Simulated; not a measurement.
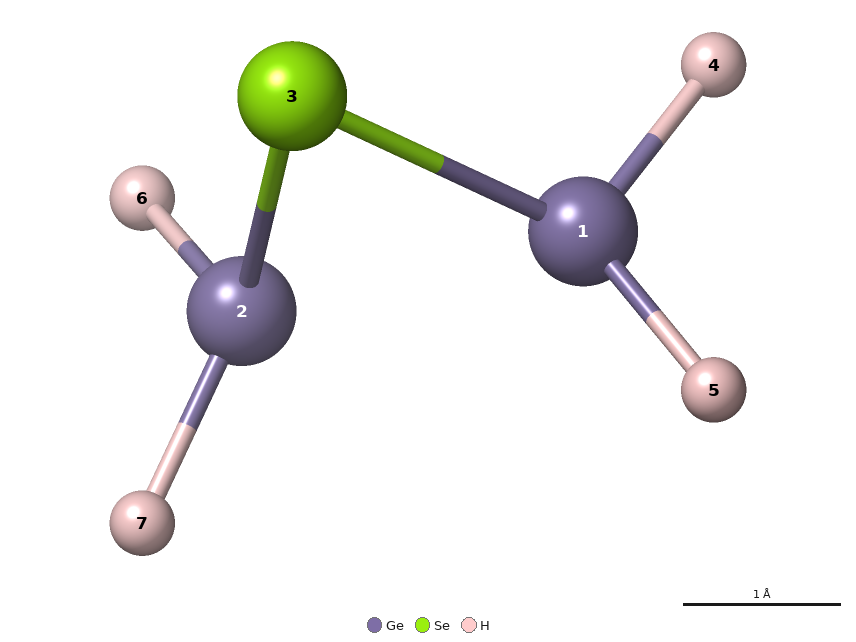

Numbered structure. The computed structure is the end point of a PBE0-D4/def2-TZVP optimisation.

What are the angles Se3–Ge1–H4, H4–Ge1–H5, Ge1–Se3–Ge2?

```tsv
angle	degrees
Se3–Ge1–H4	114.1
H4–Ge1–H5	113.7
Ge1–Se3–Ge2	59.2
```

The PBE0-D4/def2-TZVP relaxation behind this (7 atoms in its input) took 20 s of wall time on 4 threads of Arm Neoverse V1. The host was shared, and the program was a development build.
